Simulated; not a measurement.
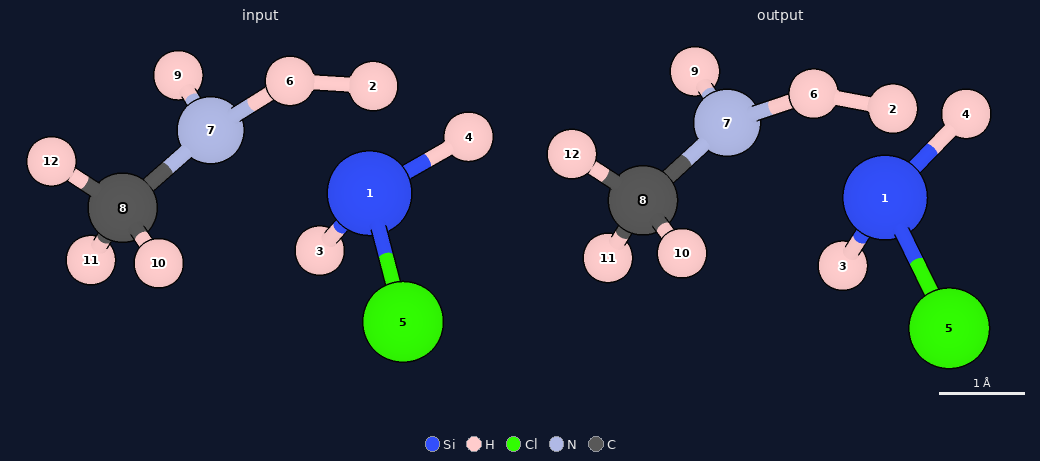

The structure of CH8ClNSi before (left) and after (right) a constrained relaxation, at one scale.

The picture is a ball-and-stick view, seen at a tilt.

The reaction that was planned forms Si1–N7, H2–H6 and breaks Si1–H2, H6–N7 (atoms numbered from 1 in input order).

All numbers below come from RKS PBE0-D4/def2-SVP.

The input:
```yaml
crystal:
  periodic: [false, false, false]
  atoms:
    - {symbol: Si, position_ang: [-1.393600, 0.608100, 0.125400]}
    - {symbol: H, position_ang: [-1.036300, -0.549200, 1.559500]}
    - {symbol: H, position_ang: [-1.369200, 1.027600, -1.287200]}
    - {symbol: H, position_ang: [-2.811600, 0.381500, 0.373900]}
    - {symbol: Cl, position_ang: [-0.591200, 2.183000, 1.084900]}
    - {symbol: H, position_ang: [-0.254400, -0.945000, 1.110600]}
    - {symbol: N, position_ang: [0.233400, -0.731100, -0.126300]}
    - {symbol: C, position_ang: [1.551800, -0.227400, -0.462200]}
    - {symbol: H, position_ang: [-0.020200, -1.478500, -0.765100]}
    - {symbol: H, position_ang: [1.814500, 0.543100, 0.263800]}
    - {symbol: H, position_ang: [1.579600, 0.214200, -1.464100]}
    - {symbol: H, position_ang: [2.297300, -1.026300, -0.413200]}
basis:
  gaussian: {orbitals: def2-SVP}
hamiltonian: {xc: pbe0, dispersion: d4}
relax: {f_tol: 0.08, max_steps: 120, escape_saddle: false, constraints: [{distance: [0, 6]}, {distance: [1, 5]}, {distance: [0, 1]}, {distance: [5, 6]}]}
```

What changed between the two?

Answer. The optimiser took 11 steps. The largest move after the best rigid fit is that of H4, 0.38 Å. By element the largest moves are H 0.38 Å, Cl 0.32 Å, N 0.15 Å, C 0.09 Å, Si 0.09 Å. Among the contacts that change: Si1–H6 2.163 → 1.978 Å, Si1–Cl5 2.011 → 2.081 Å, Si1–H4 1.457 → 1.487 Å, Si1–H3 1.474 → 1.502 Å. Among the angles between lasting bonds that change: H3–Si1–Cl5 103.2° → 99.4°, H3–Si1–H4 102.9° → 105.9°, H4–Si1–Cl5 115.4° → 118.3°.

The PBE0-D4/def2-SVP run behind this (12 atoms in its input) took 19 s of wall time on 4 threads (processor not recorded). The program was a development build.
